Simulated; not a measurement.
# Single-point calculation of W₄AuS₈ (part 1 of 2)

The run: single-point calculation of W₄AuS₈ (slab, 13 atoms in the cell). Method and program: DFT PBE+D3(BJ), scalar-relativistic, plane waves, PAW, PAW set soft_1, spin-polarised.

Figures and captions count atoms from 1; the log counts them from 0 in places.

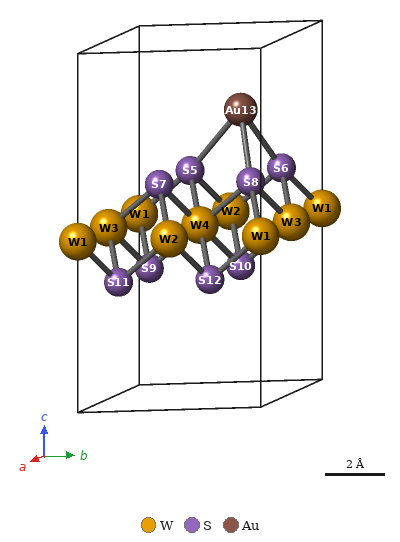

Figure 1. The input geometry (ball-and-stick view of the cell of the calculation, with the vacuum cut short, seen slightly off an axis; atoms are numbered from 1 in the order of the input). An atom can appear more than once, as a periodic image.

**Input file**
```yaml
crystal:
  lattice:
    - [6.3373524316, 1.0e-10, 0.0]
    - [-3.1686762158, 5.4883081985, 0.0]
    - [0.0, 0.0, 20.1857338717]
  atoms:
    - { symbol: W, position: [0.0, 0.0, 0.27707028] }
    - { symbol: W, position: [0.0, 0.5, 0.27707028] }
    - { symbol: W, position: [0.5, 0.0, 0.27707028] }
    - { symbol: W, position: [0.5, 0.5, 0.27707028] }
    - { symbol: S, position: [0.1666666667, 0.3333333333, 0.3559808089] }
    - { symbol: S, position: [0.1666666667, 0.8333333333, 0.3559808089] }
    - { symbol: S, position: [0.6666666667, 0.3333333333, 0.3559808089] }
    - { symbol: S, position: [0.6666666667, 0.8333333333, 0.3559808089] }
    - { symbol: S, position: [0.3333333333, 0.1666666667, 0.1981597511] }
    - { symbol: S, position: [0.3333333333, 0.6666666667, 0.1981597511] }
    - { symbol: S, position: [0.8333333333, 0.1666666667, 0.1981597511] }
    - { symbol: S, position: [0.8333333333, 0.6666666667, 0.1981597511] }
    - { symbol: Au, position: [0.3333333333, 0.6666666667, 0.464968672], spin: 1.0 }
basis:
  ecutwfc: 420
kpoints:
  mp_grid: { grid: [6, 6, 1] }
hamiltonian:
  xc: pbe
  pseudopotentials: { kind: paw, paw: { folder: soft_1 } }
  dispersion: d3bj
scf:
  occupations: { method: gaussian, width: 0.1 }
output:
  forces: true
  eigenvalues: true
  populations: true
  write_density: true
  write_potential: true
  elf: true
  volumetric_format: npy
magnetization:
  spin_polarized: true
efield:
  axis: 3
  dipole_correction: true
  ramp_width: 0.04
```

Machine: 2 threads of Intel Xeon (Granite Rapids), 32 GiB of memory available, shared host.

Launch command:
```bash
dft run input.yaml --threads 2 --pin off --max-ram 6144MiB --backend cpu --events-out ev --progress --plain --runs-dir out
```

**Log**
```
Engine: dft, x86_64-unknown-linux-gnu
Pseudopotentials: kind: paw
Pseudopotential: W, paw, valence charge 14, recommended cutoff 420 eV (normal), [file]
Pseudopotential: S, paw, valence charge 6, recommended cutoff 420 eV (normal), [file]
Pseudopotential: Au, paw, valence charge 19, recommended cutoff 420 eV (normal), [file]
Functional definition: PBE
  parameter kappa = 0.804
  parameter beta = 0.06672455060314922
  exchange = pbe_x(kappa = kappa, mu = beta*pi^2/3)
  correlation = pbe_c(beta = beta)
Crystal: 13 atoms, lattice volume = 702.087 Å³
Basis set: ecut = 420 eV, 13771 PW (Γ), exchange–correlation on 90×90×270 points (8 copies of the dense FFT grid, shifted against one another)
Bands: 75, of which v1, the nominal top of the filled ones, is band 62 counted from 1 (61 counted from 0)
Symmetry: 6 space group operations
k-points: 7 of 36 (time reversal used)
Non-local potential: W, projectors of the file, l = 0: 3, l = 1: 2, l = 2: 2, l = 3: 1
Non-local potential: S, projectors of the file, l = 0: 2, l = 1: 2, l = 2: 1
Non-local potential: Au, projectors of the file, l = 0: 3, l = 1: 2, l = 2: 2, l = 3: 1
PAW form: soft (Blöchl's): semilocal exchange-correlation on the pseudo side does not see the compensation charge
PAW one-centre angular grid: W, 590 points (default); XC on 64 Gauss nodes
PAW one-centre angular grid: S, 110 points (default); XC on 64 Gauss nodes
PAW one-centre angular grid: Au, 590 points (default); XC on 64 Gauss nodes
Initial density: superposition of atomic densities (neutral atoms: chi_scale 0, normalization atom)
Starting moments: Σ|m| = 1 μB on 1 of 13 sites
Initial wavefunctions: pseudopotential atomic-orbital guess
Functional: x = pbe(κ = 0.804, μ = 0.2195149727645171), c = pbe(β = 0.06672455060314922)
SCF iter   1: F=—  HF=-61921.619774 eV  |F-HF|=—  |Δ(HF+E_count)|=         —  Δρ=1.73e-2 (↑1.73e-2 ↓1.40e-2)  dr2=8.68e0  dr2_m=4.79e-1  M=0.137 μB ∫|m|=0.161 μB  β_m=0.30  ethr=3.10e-3  p=-0.000 e·Å  D=-1.42e-6 V/Å  ΔV_dip=0.00 eV  dr2_dipole=7.75e-1  V_vac-E_F(+/−)=5.81/5.81 eV  ⟨swp⟩=9.4  Hψ=5472  notcnv=0  defer=1
efield: sawtooth ramp at fractional position 0.8116 (placed from the atoms, in the widest stretch of the axis that holds none; the zero of the levels goes with the place), width 0.0400; the density the first Hamiltonian is built on has a dipole p = -0.000 e·Å; the dipole correction subtracts the counter field D = -1.42e-6 V/Å, which shifts the + side's vacuum level by +0.00 eV against the − side's; the planar-averaged density in the ramp window peaks in size at 1.6e-6 e/Å³
preconditioner: auto → LDOS  [metal: Δε(μ)=0.014 eV  Ē_g=7.777 eV  σ=0.100 eV  W_gap=0.08  n_scr=96 (ndim 8)  ℏωp=12.8 eV  f_vac=0.619  D(μ)=9.92/eV (n_scr^D=52)]
spin=Collinear: LDOS preconditioning applied to the charge; magnetization (m = ρ↑ − ρ↓) channel mixes plain (no charge-response kernel on spin).
SCF iter   2: F=—  HF=-61920.506746 eV  |F-HF|=—  |Δ(HF+E_count)|=    1.11e0  Δρ=1.22e-2 (↑1.22e-2 ↓9.99e-3)  dr2=4.06e0  dr2_m=2.65e-1  M=0.088 μB ∫|m|=0.112 μB  β_m=0.30  ethr=3.10e-3  p=-0.014 e·Å  D=-3.52e-3 V/Å  ΔV_dip=0.07 eV  dr2_dipole=4.02e-1  V_vac-E_F(+/−)=5.52/5.45 eV  ⟨swp⟩=2.4  Hψ=1509  notcnv=0  defer=80  κ⁻¹=1.0e0(r=1)
SCF iter   3: F=—  HF=-61919.874965 eV  |F-HF|=—  |Δ(HF+E_count)|=   6.32e-1  Δρ=6.18e-3 (↑6.18e-3 ↓5.77e-3)  dr2=6.56e-1  dr2_m=1.44e-1  M=0.073 μB ∫|m|=0.100 μB  β_m=0.30  ethr=3.10e-3  p=-0.019 e·Å  D=-4.96e-3 V/Å  ΔV_dip=0.10 eV  dr2_dipole=3.79e-3  V_vac-E_F(+/−)=4.99/4.89 eV  ⟨swp⟩=2.7  Hψ=1690  notcnv=0  defer=80  κ⁻¹=2.9e-3(r=2)
SCF iter   4: F=—  HF=-61919.914501 eV  |F-HF|=—  |Δ(HF+E_count)|=   3.95e-2  Δρ=4.53e-3 (↑4.40e-3 ↓4.53e-3)  dr2=3.83e-1  dr2_m=7.59e-2  M=0.054 μB ∫|m|=0.074 μB  β_m=0.30  ethr=5.34e-4  p=0.000 e·Å  D=6.18e-5 V/Å  ΔV_dip=-0.00 eV  dr2_dipole=7.06e-3  V_vac-E_F(+/−)=5.11/5.11 eV  ⟨swp⟩=3.3  Hψ=2344  notcnv=0  defer=78  κ⁻¹=1.0e-3(r=3)
SCF iter   5: F=—  HF=-61919.811388 eV  |F-HF|=—  |Δ(HF+E_count)|=   1.03e-1  Δρ=2.71e-3 (↑2.50e-3 ↓2.71e-3)  dr2=2.67e-2  dr2_m=3.98e-2  M=0.045 μB ∫|m|=0.063 μB  β_m=0.30  ethr=3.12e-4  p=-0.007 e·Å  D=-1.69e-3 V/Å  ΔV_dip=0.03 eV  dr2_dipole=3.05e-3  V_vac-E_F(+/−)=4.96/4.93 eV  ⟨swp⟩=2.4  Hψ=1651  notcnv=0  defer=78  κ⁻¹=7.1e-4(r=4)
SCF iter   6: F=—  HF=-61919.821493 eV  |F-HF|=—  |Δ(HF+E_count)|=   1.01e-2  Δρ=1.96e-3 (↑1.96e-3 ↓1.88e-3)  dr2=3.32e-2  dr2_m=2.09e-2  M=0.037 μB ∫|m|=0.052 μB  β_m=0.30  ethr=2.17e-5  p=-0.015 e·Å  D=-3.77e-3 V/Å  ΔV_dip=0.08 eV  dr2_dipole=2.08e-3  V_vac-E_F(+/−)=4.97/4.89 eV  ⟨swp⟩=3.0  Hψ=2267  notcnv=0  defer=78  κ⁻¹=1.4e-4(r=5)
SCF iter   7: F=—  HF=-61919.818817 eV  |F-HF|=—  |Δ(HF+E_count)|=   2.68e-3  Δρ=1.33e-3 (↑1.33e-3 ↓1.29e-3)  dr2=3.56e-4  dr2_m=1.10e-2  M=0.030 μB ∫|m|=0.042 μB  β_m=0.37  ethr=2.17e-5  p=-0.016 e·Å  D=-4.02e-3 V/Å  ΔV_dip=0.08 eV  dr2_dipole=3.37e-5  V_vac-E_F(+/−)=5.02/4.93 eV  ⟨swp⟩=2.1  Hψ=1457  notcnv=0  defer=78
Mixer restart at iter 7: flushing history
spin-set hold released at iteration 7 (site moments contracting): the magnetisation degrees of freedom join the quasi-Newton model from the next iteration; the mixer history was flushed
SCF iter   8: F=—  HF=-61919.820334 eV  |F-HF|=—  |Δ(HF+E_count)|=   1.52e-3  Δρ=8.73e-4 (↑8.73e-4 ↓8.64e-4)  dr2=1.58e-4  dr2_m=4.82e-3  M=0.023 μB ∫|m|=0.033 μB  β_m=0.62  ethr=2.89e-7  p=-0.016 e·Å  D=-4.02e-3 V/Å  ΔV_dip=0.08 eV  dr2_dipole=2.51e-5  V_vac-E_F(+/−)=5.02/4.94 eV  ⟨swp⟩=2.6  Hψ=1601  notcnv=0  defer=78
density mixer auto → msr1: a metal under ldos (density of states about μ 0.84 of a free-electron gas's, 96 screened modes)
SCF iter   9: F=—  HF=-61919.821742 eV  |F-HF|=—  |Δ(HF+E_count)|=   1.41e-3  Δρ=3.73e-5 (↑3.22e-5 ↓3.73e-5)  dr2=8.09e-6  dr2_m=6.40e-6  M=0.006 μB ∫|m|=0.010 μB  β_m=0.74  ethr=1.28e-7  p=-0.016 e·Å  D=-4.23e-3 V/Å  ΔV_dip=0.09 eV  dr2_dipole=3.20e-9  V_vac-E_F(+/−)=5.02/4.94 eV  ⟨swp⟩=3.0  Hψ=1958  notcnv=0  defer=78
SCF iter  10: F=—  HF=-61919.821641 eV  |F-HF|=—  |Δ(HF+E_count)|=   1.01e-4  Δρ=2.08e-5 (↑2.08e-5 ↓1.47e-5)  dr2=5.20e-6  dr2_m=1.43e-6  M=0.004 μB ∫|m|=0.006 μB  β_m=0.75  ethr=6.58e-9  p=-0.016 e·Å  D=-4.21e-3 V/Å  ΔV_dip=0.09 eV  dr2_dipole=3.56e-7  V_vac-E_F(+/−)=5.02/4.94 eV  ⟨swp⟩=3.0  Hψ=2230  notcnv=0  defer=78
SCF iter  11: F=—  HF=-61919.821644 eV  |F-HF|=—  |Δ(HF+E_count)|=   2.83e-6  Δρ=8.73e-6 (↑8.73e-6 ↓8.11e-6)  dr2=4.68e-7  dr2_m=3.94e-7  M=0.002 μB ∫|m|=0.004 μB  β_m=0.77  ethr=4.23e-9  p=-0.016 e·Å  D=-4.21e-3 V/Å  ΔV_dip=0.09 eV  dr2_dipole=1.06e-10  V_vac-E_F(+/−)=5.02/4.94 eV  ⟨swp⟩=2.1  Hψ=1801  notcnv=0  defer=78
SCF iter  12: F=—  HF=-61919.821645 eV  |F-HF|=—  |Δ(HF+E_count)|=   9.65e-7  Δρ=5.01e-6 (↑5.01e-6 ↓4.62e-6)  dr2=7.82e-8  dr2_m=1.39e-7  M=0.002 μB ∫|m|=0.002 μB  β_m=0.88  ethr=8.13e-11  p=-0.016 e·Å  D=-4.23e-3 V/Å  ΔV_dip=0.09 eV  dr2_dipole=4.27e-9  V_vac-E_F(+/−)=5.02/4.94 eV  ⟨swp⟩=26.0  Hψ=10482  notcnv=0
SCF iter  13: F=—  HF=-61919.821646 eV  |F-HF|=—  |Δ(HF+E_count)|=   4.52e-7  Δρ=2.49e-6 (↑2.31e-6 ↓2.49e-6)  dr2=5.85e-8  dr2_m=3.10e-8  M=0.001 μB ∫|m|=0.001 μB  β_m=0.88  ethr=6.36e-11  p=-0.016 e·Å  D=-4.24e-3 V/Å  ΔV_dip=0.09 eV  dr2_dipole=2.89e-10  V_vac-E_F(+/−)=5.02/4.94 eV  ⟨swp⟩=11.7  Hψ=8064  notcnv=0
SCF iter  14: F=—  HF=-61919.821646 eV  |F-HF|=—  |Δ(HF+E_count)|=   9.63e-8  Δρ=8.98e-7 (↑8.76e-7 ↓8.98e-7)  dr2=9.94e-9  dr2_m=3.87e-9  M=0.000 μB ∫|m|=0.000 μB  β_m=0.85  ethr=4.76e-11  p=-0.016 e·Å  D=-4.24e-3 V/Å  ΔV_dip=0.09 eV  dr2_dipole=2.00e-10  V_vac-E_F(+/−)=5.02/4.94 eV  ⟨swp⟩=11.6  Hψ=8097  notcnv=0
SCF iter  15: F=—  HF=-61919.821646 eV  |F-HF|=—  |Δ(HF+E_count)|=   1.09e-8  Δρ=4.25e-7 (↑3.97e-7 ↓4.25e-7)  dr2=1.90e-9  dr2_m=9.14e-10  M=0.000 μB ∫|m|=0.000 μB  β_m=0.86  ethr=8.08e-12  p=-0.016 e·Å  D=-4.24e-3 V/Å  ΔV_dip=0.09 eV  dr2_dipole=6.68e-12  V_vac-E_F(+/−)=5.02/4.94 eV  ⟨swp⟩=10.0  Hψ=7138  notcnv=0
SCF iter  16: F=—  HF=-61919.821646 eV  |F-HF|=—  |Δ(HF+E_count)|=   2.01e-9  Δρ=2.06e-7 (↑2.00e-7 ↓2.06e-7)  dr2=1.98e-10  dr2_m=2.36e-10  M=0.000 μB ∫|m|=0.000 μB  β_m=0.93  ethr=1.54e-12  p=-0.016 e·Å  D=-4.23e-3 V/Å  ΔV_dip=0.09 eV  dr2_dipole=3.69e-15  V_vac-E_F(+/−)=5.02/4.94 eV  ⟨swp⟩=8.9  Hψ=6276  notcnv=0
SCF iter  17: F=-61919.821646 eV  HF=-61919.821646 eV  |F-HF|=3.64e-11  |Δ(HF+E_count)|=  6.18e-10  Δρ=8.06e-8 (↑6.78e-8 ↓8.06e-8)  dr2=8.04e-11  dr2_m=2.09e-11  M=0.000 μB ∫|m|=0.000 μB  ethr=1.00e-12  p=-0.016 e·Å  D=-4.23e-3 V/Å  ΔV_dip=0.09 eV  dr2_dipole=1.45e-13  V_vac-E_F(+/−)=5.02/4.94 eV  ⟨swp⟩=8.1  Hψ=5968  notcnv=0
SCF 1 converged in 17 iterations: F = -61919.821646 eV  dr2 = 8.04e-11
  greatest PAW one-centre occupation: 1.000 electrons in one spin orbital (limit 2), on the Au atom at site 12 (counted from 0), in its partial waves of l = 0
```

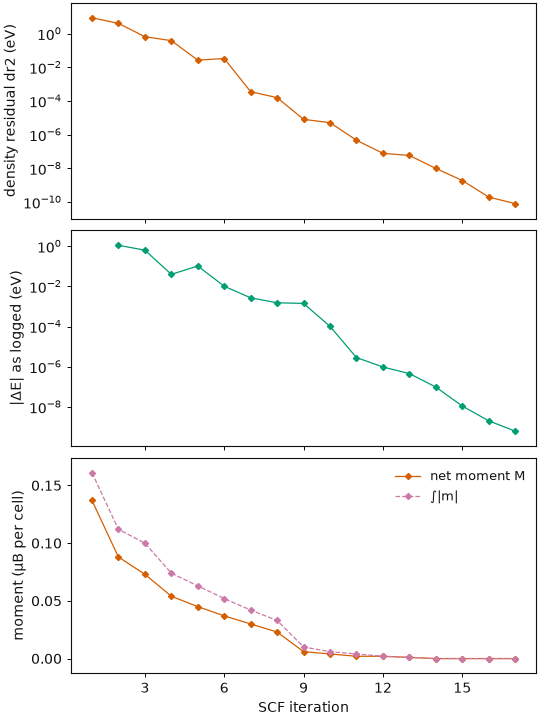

Figure 2. Convergence of the self-consistent field: density residual dr2, size of the energy change and magnetic moment against the SCF iteration. The residual falls almost steadily, with no more than small rises. The net moment goes from 0.1 to 0.0 μB per cell, and ∫|m| falls to zero.

The PBE+D3(BJ) single point behind this (13 atoms in its input) needed 48 s of wall time on 2 threads of Intel Xeon 6975P-C (Granite Rapids). The machine was shared with other jobs. The program was a development build.
